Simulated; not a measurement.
Molecular dynamics, with input and output: CH6Si (part 1 of 5)

CH6Si, computed with RKS CAM-B3LYP-D4/def2-SVP.

It belongs to a series of runs on one base structure; here: dynamics from the start. Figures and captions count atoms from 1; the log counts them from 0 in places.

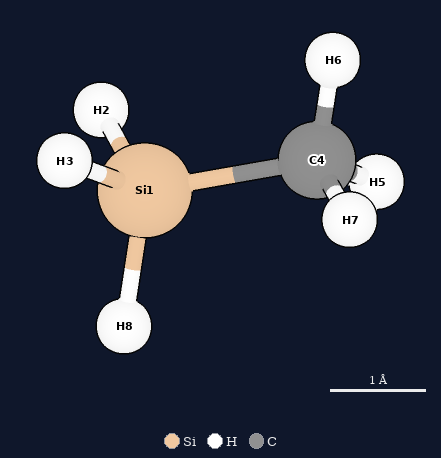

**Figure 1.** The input geometry (ball-and-stick view, seen at a tilt; atoms are numbered from 1 in the order of the input).

### Input file
```yaml
crystal:
  periodic: [false, false, false]
  atoms:
    - { symbol: Si, position_ang: [-0.000731, 0.001722, -0.000398] }
    - { symbol: H, position_ang: [-0.254145, -0.194663, 1.455346] }
    - { symbol: H, position_ang: [1.470685, 0.12297, -0.205843] }
    - { symbol: C, position_ang: [-0.88595, 1.535018, -0.626373] }
    - { symbol: H, position_ang: [-1.97228, 1.450995, -0.47378] }
    - { symbol: H, position_ang: [-0.536754, 2.433792, -0.096534] }
    - { symbol: H, position_ang: [-0.704045, 1.681981, -1.701444] }
    - { symbol: H, position_ang: [-0.47468, -1.211915, -0.724574] }
basis:
  gaussian: { orbitals: def2-SVP }
hamiltonian:
  xc: cam_b3lyp
  dispersion: d4
md:
  timestep: 0.5
  n_steps: 150
  ensemble: nvt_nose_hoover
  temperature: 300.0
  initial_velocities: maxwell_boltzmann
  seed: 980297
```

Hardware: 1 thread of Arm Neoverse V1, 24 GiB of memory available, shared host.

Run as:
```bash
dft run input.yaml --threads 1 --pin off --max-ram 2048MiB --backend cpu --events-out ev --progress --plain --runs-dir out
```

### Output
```
Engine: dft, aarch64-unknown-linux-gnu
Functional definition: CAM-B3LYP
  parameter alpha = 0.19
  parameter beta = 0.46
  parameter omega = 0.33/bohr
  parameter ac = 0.81
  exchange = (1 - alpha - beta)*b88_x + beta*b88_x_sr(omega) + alpha*exact_x + beta*exact_x_lr(omega)
  correlation = (1 - ac)*vwn5_c + ac*lyp_c
666 factors; integrals over basis functions are off by at most 4.0e-4 eV
262 factors; integrals over basis functions are off by at most 8.5e-7 eV
mean field evaluation 1: about -9005.9059 eV, gradient 3.3e1 eV
mean field evaluation 2: about -9006.2999 eV, gradient 2.9e1 eV
mean field evaluation 4: about -9008.5069 eV, gradient 1.6e-1 eV
mean field evaluation 8: about -9008.5054 eV, gradient 1.1e-3 eV
mean field -9008.50536702 eV, -331.0564660536 hartree, gradient 2.2e-5 eV, S^2 0.000000; 0 other end points of the search recorded, 0 dependent functions left out
the calculation of the forces begins
reference -9008.50547563 eV, -331.0564700450 hartree; 13, 13 occupied and 49, 49 virtual orbitals, 666 factors
md step     0: t =     0.00 fs  T =   300.0 K  F+E_penalty+E_count = -9008.58934534 eV  E_kin = 0.232668 eV  conserved = -9008.35667734 eV  (20 SCF iters)
these checks for a lower state are left out or cut short: starts, cluster_reference, orbital_swaps, neighbouring_geometries, increment
666 factors; integrals over basis functions are off by at most 3.9e-4 eV
262 factors; integrals over basis functions are off by at most 8.7e-7 eV
mean field evaluation 16: about -9008.4969 eV, gradient 1.4e-5 eV
mean field -9008.49690349 eV, -331.0561550248 hartree, gradient 1.4e-5 eV, S^2 0.000000; 0 other end points of the search recorded, 0 dependent functions left out
the calculation of the forces begins
reference -9008.49701211 eV, -331.0561590163 hartree; 13, 13 occupied and 49, 49 virtual orbitals, 666 factors
md step     1: t =     0.50 fs  T =   289.2 K  F+E_penalty+E_count = -9008.58087736 eV  E_kin = 0.224310 eV  conserved = -9008.35656724 eV  (21 SCF iters)
[... from here on the SCF iterations and repeated set-up lines of each step are left out, up to the last step ...]
md step     2: t =     1.00 fs  T =   259.6 K  F+E_penalty+E_count = -9008.55751158 eV  E_kin = 0.201320 eV  conserved = -9008.35619245 eV  (21 SCF iters)
md step     3: t =     1.50 fs  T =   218.6 K  F+E_penalty+E_count = -9008.52519690 eV  E_kin = 0.169544 eV  conserved = -9008.35565542 eV  (21 SCF iters)
md step     4: t =     2.00 fs  T =   176.9 K  F+E_penalty+E_count = -9008.49230390 eV  E_kin = 0.137159 eV  conserved = -9008.35515022 eV  (21 SCF iters)
md step     5: t =     2.50 fs  T =   144.1 K  F+E_penalty+E_count = -9008.46665630 eV  E_kin = 0.111795 eV  conserved = -9008.35487187 eV  (21 SCF iters)
md step     6: t =     3.00 fs  T =   126.0 K  F+E_penalty+E_count = -9008.45258634 eV  E_kin = 0.097699 eV  conserved = -9008.35490560 eV  (21 SCF iters)
md step     7: t =     3.50 fs  T =   121.8 K  F+E_penalty+E_count = -9008.44964538 eV  E_kin = 0.094493 eV  conserved = -9008.35517978 eV  (21 SCF iters)
md step     8: t =     4.00 fs  T =   126.6 K  F+E_penalty+E_count = -9008.45363814 eV  E_kin = 0.098151 eV  conserved = -9008.35552704 eV  (21 SCF iters)
md step     9: t =     4.50 fs  T =   133.3 K  F+E_penalty+E_count = -9008.45912190 eV  E_kin = 0.103386 eV  conserved = -9008.35579141 eV  (21 SCF iters)
md step    10: t =     5.00 fs  T =   136.7 K  F+E_penalty+E_count = -9008.46180892 eV  E_kin = 0.105987 eV  conserved = -9008.35589709 eV  (21 SCF iters)
md step    11: t =     5.50 fs  T =   134.2 K  F+E_penalty+E_count = -9008.45981283 eV  E_kin = 0.104059 eV  conserved = -9008.35585082 eV  (21 SCF iters)
md step    12: t =     6.00 fs  T =   126.4 K  F+E_penalty+E_count = -9008.45363336 eV  E_kin = 0.098047 eV  conserved = -9008.35570793 eV  (21 SCF iters)
md step    13: t =     6.50 fs  T =   116.0 K  F+E_penalty+E_count = -9008.44535489 eV  E_kin = 0.089966 eV  conserved = -9008.35553481 eV  (21 SCF iters)
md step    14: t =     7.00 fs  T =   106.2 K  F+E_penalty+E_count = -9008.43761144 eV  E_kin = 0.082395 eV  conserved = -9008.35538859 eV  (21 SCF iters)
md step    15: t =     7.50 fs  T =   100.0 K  F+E_penalty+E_count = -9008.43267303 eV  E_kin = 0.077565 eV  conserved = -9008.35530657 eV  (22 SCF iters)
md step    16: t =     8.00 fs  T =    99.0 K  F+E_penalty+E_count = -9008.43182878 eV  E_kin = 0.076749 eV  conserved = -9008.35530616 eV  (22 SCF iters)
md step    17: t =     8.50 fs  T =   103.1 K  F+E_penalty+E_count = -9008.43510716 eV  E_kin = 0.079982 eV  conserved = -9008.35538293 eV  (22 SCF iters)
md step    18: t =     9.00 fs  T =   111.0 K  F+E_penalty+E_count = -9008.44133017 eV  E_kin = 0.086108 eV  conserved = -9008.35551568 eV  (21 SCF iters)
md step    19: t =     9.50 fs  T =   120.1 K  F+E_penalty+E_count = -9008.44845340 eV  E_kin = 0.093119 eV  conserved = -9008.35566929 eV  (21 SCF iters)
md step    20: t =    10.00 fs  T =   127.3 K  F+E_penalty+E_count = -9008.45414661 eV  E_kin = 0.098733 eV  conserved = -9008.35579619 eV  (21 SCF iters)
md step    21: t =    10.50 fs  T =   130.4 K  F+E_penalty+E_count = -9008.45656209 eV  E_kin = 0.101154 eV  conserved = -9008.35584263 eV  (21 SCF iters)
md step    22: t =    11.00 fs  T =   128.8 K  F+E_penalty+E_count = -9008.45517164 eV  E_kin = 0.099897 eV  conserved = -9008.35576485 eV  (21 SCF iters)
md step    23: t =    11.50 fs  T =   124.3 K  F+E_penalty+E_count = -9008.45140282 eV  E_kin = 0.096392 eV  conserved = -9008.35555828 eV  (21 SCF iters)
md step    24: t =    12.00 fs  T =   121.1 K  F+E_penalty+E_count = -9008.44863154 eV  E_kin = 0.093950 eV  conserved = -9008.35528707 eV  (21 SCF iters)
md step    25: t =    12.50 fs  T =   124.7 K  F+E_penalty+E_count = -9008.45112437 eV  E_kin = 0.096708 eV  conserved = -9008.35508214 eV  (21 SCF iters)
md step    26: t =    13.00 fs  T =   138.8 K  F+E_penalty+E_count = -9008.46202025 eV  E_kin = 0.107673 eV  conserved = -9008.35508161 eV  (21 SCF iters)
md step    27: t =    13.50 fs  T =   163.4 K  F+E_penalty+E_count = -9008.48126606 eV  E_kin = 0.126743 eV  conserved = -9008.35533868 eV  (21 SCF iters)
md step    28: t =    14.00 fs  T =   193.4 K  F+E_penalty+E_count = -9008.50484919 eV  E_kin = 0.149995 eV  conserved = -9008.35577024 eV  (21 SCF iters)
md step    29: t =    14.50 fs  T =   220.3 K  F+E_penalty+E_count = -9008.52605037 eV  E_kin = 0.170882 eV  conserved = -9008.35620183 eV  (22 SCF iters)
md step    30: t =    15.00 fs  T =   235.7 K  F+E_penalty+E_count = -9008.53809448 eV  E_kin = 0.182797 eV  conserved = -9008.35646387 eV  (22 SCF iters)
md step    31: t =    15.50 fs  T =   234.1 K  F+E_penalty+E_count = -9008.53674858 eV  E_kin = 0.181582 eV  conserved = -9008.35647281 eV  (22 SCF iters)
md step    32: t =    16.00 fs  T =   215.2 K  F+E_penalty+E_count = -9008.52166914 eV  E_kin = 0.166864 eV  conserved = -9008.35624567 eV  (22 SCF iters)
md step    33: t =    16.50 fs  T =   183.0 K  F+E_penalty+E_count = -9008.49622453 eV  E_kin = 0.141922 eV  conserved = -9008.35586546 eV  (22 SCF iters)
md step    34: t =    17.00 fs  T =   145.0 K  F+E_penalty+E_count = -9008.46624672 eV  E_kin = 0.112472 eV  conserved = -9008.35544039 eV  (21 SCF iters)
md step    35: t =    17.50 fs  T =   109.6 K  F+E_penalty+E_count = -9008.43835570 eV  E_kin = 0.085035 eV  conserved = -9008.35506940 eV  (22 SCF iters)
md step    36: t =    18.00 fs  T =    84.3 K  F+E_penalty+E_count = -9008.41838045 eV  E_kin = 0.065368 eV  conserved = -9008.35482633 eV  (20 SCF iters)
md step    37: t =    18.50 fs  T =    73.9 K  F+E_penalty+E_count = -9008.41016641 eV  E_kin = 0.057283 eV  conserved = -9008.35475196 eV  (20 SCF iters)
md step    38: t =    19.00 fs  T =    79.9 K  F+E_penalty+E_count = -9008.41490091 eV  E_kin = 0.061972 eV  conserved = -9008.35485428 eV  (21 SCF iters)
md step    39: t =    19.50 fs  T =   100.4 K  F+E_penalty+E_count = -9008.43097477 eV  E_kin = 0.077858 eV  conserved = -9008.35511059 eV  (21 SCF iters)
md step    40: t =    20.00 fs  T =   130.2 K  F+E_penalty+E_count = -9008.45434961 eV  E_kin = 0.100963 eV  conserved = -9008.35547086 eV  (21 SCF iters)
md step    41: t =    20.50 fs  T =   162.1 K  F+E_penalty+E_count = -9008.47937662 eV  E_kin = 0.125719 eV  conserved = -9008.35586092 eV  (21 SCF iters)
md step    42: t =    21.00 fs  T =   188.5 K  F+E_penalty+E_count = -9008.50000249 eV  E_kin = 0.146162 eV  conserved = -9008.35618888 eV  (21 SCF iters)
md step    43: t =    21.50 fs  T =   202.9 K  F+E_penalty+E_count = -9008.51124062 eV  E_kin = 0.157395 eV  conserved = -9008.35635879 eV  (21 SCF iters)
md step    44: t =    22.00 fs  T =   202.5 K  F+E_penalty+E_count = -9008.51064832 eV  E_kin = 0.157032 eV  conserved = -9008.35630374 eV  (21 SCF iters)
md step    45: t =    22.50 fs  T =   188.4 K  F+E_penalty+E_count = -9008.49930930 eV  E_kin = 0.146140 eV  conserved = -9008.35602639 eV  (21 SCF iters)
md step    46: t =    23.00 fs  T =   166.4 K  F+E_penalty+E_count = -9008.48170297 eV  E_kin = 0.129088 eV  conserved = -9008.35562943 eV  (21 SCF iters)
md step    47: t =    23.50 fs  T =   144.4 K  F+E_penalty+E_count = -9008.46409010 eV  E_kin = 0.111963 eV  conserved = -9008.35528205 eV  (21 SCF iters)
md step    48: t =    24.00 fs  T =   129.0 K  F+E_penalty+E_count = -9008.45189861 eV  E_kin = 0.100044 eV  conserved = -9008.35513679 eV  (21 SCF iters)
md step    49: t =    24.50 fs  T =   123.3 K  F+E_penalty+E_count = -9008.44743379 eV  E_kin = 0.095605 eV  conserved = -9008.35523066 eV  (21 SCF iters)
md step    50: t =    25.00 fs  T =   125.5 K  F+E_penalty+E_count = -9008.44931026 eV  E_kin = 0.097365 eV  conserved = -9008.35546771 eV  (21 SCF iters)
md step    51: t =    25.50 fs  T =   131.3 K  F+E_penalty+E_count = -9008.45385854 eV  E_kin = 0.101814 eV  conserved = -9008.35569553 eV  (21 SCF iters)
md step    52: t =    26.00 fs  T =   135.9 K  F+E_penalty+E_count = -9008.45741873 eV  E_kin = 0.105402 eV  conserved = -9008.35580331 eV  (21 SCF iters)
md step    53: t =    26.50 fs  T =   137.0 K  F+E_penalty+E_count = -9008.45807587 eV  E_kin = 0.106237 eV  conserved = -9008.35576792 eV  (21 SCF iters)
md step    54: t =    27.00 fs  T =   134.8 K  F+E_penalty+E_count = -9008.45610650 eV  E_kin = 0.104543 eV  conserved = -9008.35563661 eV  (21 SCF iters)
md step    55: t =    27.50 fs  T =   131.6 K  F+E_penalty+E_count = -9008.45333317 eV  E_kin = 0.102069 eV  conserved = -9008.35548251 eV  (21 SCF iters)
md step    56: t =    28.00 fs  T =   130.3 K  F+E_penalty+E_count = -9008.45202686 eV  E_kin = 0.101023 eV  conserved = -9008.35536783 eV  (21 SCF iters)
md step    57: t =    28.50 fs  T =   133.0 K  F+E_penalty+E_count = -9008.45392644 eV  E_kin = 0.103112 eV  conserved = -9008.35532701 eV  (22 SCF iters)
md step    58: t =    29.00 fs  T =   140.5 K  F+E_penalty+E_count = -9008.45965957 eV  E_kin = 0.108965 eV  conserved = -9008.35536583 eV  (21 SCF iters)
md step    59: t =    29.50 fs  T =   152.1 K  F+E_penalty+E_count = -9008.46860217 eV  E_kin = 0.117973 eV  conserved = -9008.35547263 eV  (22 SCF iters)
md step    60: t =    30.00 fs  T =   165.6 K  F+E_penalty+E_count = -9008.47905819 eV  E_kin = 0.128470 eV  conserved = -9008.35562250 eV  (21 SCF iters)
md step    61: t =    30.50 fs  T =   178.1 K  F+E_penalty+E_count = -9008.48864284 eV  E_kin = 0.138100 eV  conserved = -9008.35578598 eV  (21 SCF iters)
md step    62: t =    31.00 fs  T =   186.1 K  F+E_penalty+E_count = -9008.49477349 eV  E_kin = 0.144313 eV  conserved = -9008.35592866 eV  (21 SCF iters)
md step    63: t =    31.50 fs  T =   186.9 K  F+E_penalty+E_count = -9008.49525959 eV  E_kin = 0.144955 eV  conserved = -9008.35600677 eV  (21 SCF iters)
md step    64: t =    32.00 fs  T =   179.2 K  F+E_penalty+E_count = -9008.48901327 eV  E_kin = 0.138975 eV  conserved = -9008.35597201 eV  (21 SCF iters)
md step    65: t =    32.50 fs  T =   164.0 K  F+E_penalty+E_count = -9008.47680082 eV  E_kin = 0.127168 eV  conserved = -9008.35578764 eV  (21 SCF iters)
md step    66: t =    33.00 fs  T =   145.2 K  F+E_penalty+E_count = -9008.46174742 eV  E_kin = 0.112639 eV  conserved = -9008.35546518 eV  (21 SCF iters)
md step    67: t =    33.50 fs  T =   129.6 K  F+E_penalty+E_count = -9008.44906898 eV  E_kin = 0.100513 eV  conserved = -9008.35509437 eV  (22 SCF iters)
md step    68: t =    34.00 fs  T =   124.4 K  F+E_penalty+E_count = -9008.44460693 eV  E_kin = 0.096483 eV  conserved = -9008.35483376 eV  (22 SCF iters)
md step    69: t =    34.50 fs  T =   134.7 K  F+E_penalty+E_count = -9008.45238627 eV  E_kin = 0.104441 eV  conserved = -9008.35483344 eV  (22 SCF iters)
md step    70: t =    35.00 fs  T =   160.3 K  F+E_penalty+E_count = -9008.47236676 eV  E_kin = 0.124329 eV  conserved = -9008.35513248 eV  (21 SCF iters)
md step    71: t =    35.50 fs  T =   195.5 K  F+E_penalty+E_count = -9008.49987475 eV  E_kin = 0.151603 eV  conserved = -9008.35561955 eV  (21 SCF iters)
md step    72: t =    36.00 fs  T =   230.6 K  F+E_penalty+E_count = -9008.52727626 eV  E_kin = 0.178831 eV  conserved = -9008.35609836 eV  (21 SCF iters)
md step    73: t =    36.50 fs  T =   256.0 K  F+E_penalty+E_count = -9008.54694801 eV  E_kin = 0.198552 eV  conserved = -9008.35640026 eV  (21 SCF iters)
md step    74: t =    37.00 fs  T =   265.4 K  F+E_penalty+E_count = -9008.55389234 eV  E_kin = 0.205819 eV  conserved = -9008.35645712 eV  (21 SCF iters)
md step    75: t =    37.50 fs  T =   257.0 K  F+E_penalty+E_count = -9008.54688590 eV  E_kin = 0.199353 eV  conserved = -9008.35629863 eV  (21 SCF iters)
md step    76: t =    38.00 fs  T =   233.7 K  F+E_penalty+E_count = -9008.52812228 eV  E_kin = 0.181238 eV  conserved = -9008.35600981 eV  (21 SCF iters)
md step    77: t =    38.50 fs  T =   200.8 K  F+E_penalty+E_count = -9008.50197255 eV  E_kin = 0.155741 eV  conserved = -9008.35567827 eV  (21 SCF iters)
md step    78: t =    39.00 fs  T =   165.0 K  F+E_penalty+E_count = -9008.47359481 eV  E_kin = 0.127941 eV  conserved = -9008.35537387 eV  (21 SCF iters)
md step    79: t =    39.50 fs  T =   132.3 K  F+E_penalty+E_count = -9008.44780524 eV  E_kin = 0.102611 eV  conserved = -9008.35513993 eV  (22 SCF iters)
md step    80: t =    40.00 fs  T =   107.6 K  F+E_penalty+E_count = -9008.42833734 eV  E_kin = 0.083466 eV  conserved = -9008.35500155 eV  (22 SCF iters)
md step    81: t =    40.50 fs  T =    93.8 K  F+E_penalty+E_count = -9008.41740060 eV  E_kin = 0.072715 eV  conserved = -9008.35497373 eV  (22 SCF iters)
md step    82: t =    41.00 fs  T =    91.3 K  F+E_penalty+E_count = -9008.41543040 eV  E_kin = 0.070803 eV  conserved = -9008.35506247 eV  (21 SCF iters)
md step    83: t =    41.50 fs  T =    98.4 K  F+E_penalty+E_count = -9008.42101659 eV  E_kin = 0.076349 eV  conserved = -9008.35525664 eV  (21 SCF iters)
md step    84: t =    42.00 fs  T =   111.4 K  F+E_penalty+E_count = -9008.43112235 eV  E_kin = 0.086368 eV  conserved = -9008.35551706 eV  (21 SCF iters)
md step    85: t =    42.50 fs  T =   125.0 K  F+E_penalty+E_count = -9008.44174382 eV  E_kin = 0.096933 eV  conserved = -9008.35577193 eV  (21 SCF iters)
md step    86: t =    43.00 fs  T =   134.5 K  F+E_penalty+E_count = -9008.44904667 eV  E_kin = 0.104298 eV  conserved = -9008.35593152 eV  (21 SCF iters)
md step    87: t =    43.50 fs  T =   137.0 K  F+E_penalty+E_count = -9008.45073140 eV  E_kin = 0.106223 eV  conserved = -9008.35592591 eV  (21 SCF iters)
md step    88: t =    44.00 fs  T =   132.7 K  F+E_penalty+E_count = -9008.44704514 eV  E_kin = 0.102947 eV  conserved = -9008.35575221 eV  (21 SCF iters)
md step    89: t =    44.50 fs  T =   125.2 K  F+E_penalty+E_count = -9008.44074412 eV  E_kin = 0.097125 eV  conserved = -9008.35550200 eV  (21 SCF iters)
md step    90: t =    45.00 fs  T =   119.2 K  F+E_penalty+E_count = -9008.43569089 eV  E_kin = 0.092477 eV  conserved = -9008.35531754 eV  (21 SCF iters)
md step    91: t =    45.50 fs  T =   118.3 K  F+E_penalty+E_count = -9008.43470276 eV  E_kin = 0.091719 eV  conserved = -9008.35530490 eV  (21 SCF iters)
md step    92: t =    46.00 fs  T =   122.6 K  F+E_penalty+E_count = -9008.43797467 eV  E_kin = 0.095062 eV  conserved = -9008.35545736 eV  (21 SCF iters)
md step    93: t =    46.50 fs  T =   129.3 K  F+E_penalty+E_count = -9008.44317129 eV  E_kin = 0.100290 eV  conserved = -9008.35566313 eV  (21 SCF iters)
md step    94: t =    47.00 fs  T =   134.5 K  F+E_penalty+E_count = -9008.44707149 eV  E_kin = 0.104315 eV  conserved = -9008.35579054 eV  (21 SCF iters)
md step    95: t =    47.50 fs  T =   135.5 K  F+E_penalty+E_count = -9008.44755711 eV  E_kin = 0.105082 eV  conserved = -9008.35576993 eV  (21 SCF iters)
md step    96: t =    48.00 fs  T =   132.4 K  F+E_penalty+E_count = -9008.44471845 eV  E_kin = 0.102655 eV  conserved = -9008.35561969 eV  (21 SCF iters)
md step    97: t =    48.50 fs  T =   127.7 K  F+E_penalty+E_count = -9008.44065524 eV  E_kin = 0.099055 eV  conserved = -9008.35541455 eV  (21 SCF iters)
md step    98: t =    49.00 fs  T =   125.3 K  F+E_penalty+E_count = -9008.43838415 eV  E_kin = 0.097215 eV  conserved = -9008.35523793 eV  (21 SCF iters)
md step    99: t =    49.50 fs  T =   128.6 K  F+E_penalty+E_count = -9008.44056507 eV  E_kin = 0.099745 eV  conserved = -9008.35514639 eV  (21 SCF iters)
md step   100: t =    50.00 fs  T =   139.3 K  F+E_penalty+E_count = -9008.44859728 eV  E_kin = 0.108042 eV  conserved = -9008.35515823 eV  (21 SCF iters)
md step   101: t =    50.50 fs  T =   157.2 K  F+E_penalty+E_count = -9008.46228294 eV  E_kin = 0.121932 eV  conserved = -9008.35526262 eV  (21 SCF iters)
md step   102: t =    51.00 fs  T =   180.2 K  F+E_penalty+E_count = -9008.47995496 eV  E_kin = 0.139787 eV  conserved = -9008.35543464 eV  (21 SCF iters)
```

The CAM-B3LYP-D4/def2-SVP dynamics run behind this (8 atoms in its input) needed 3.9 min on one thread of Arm Neoverse V1. The machine was shared, and the program was a development build.
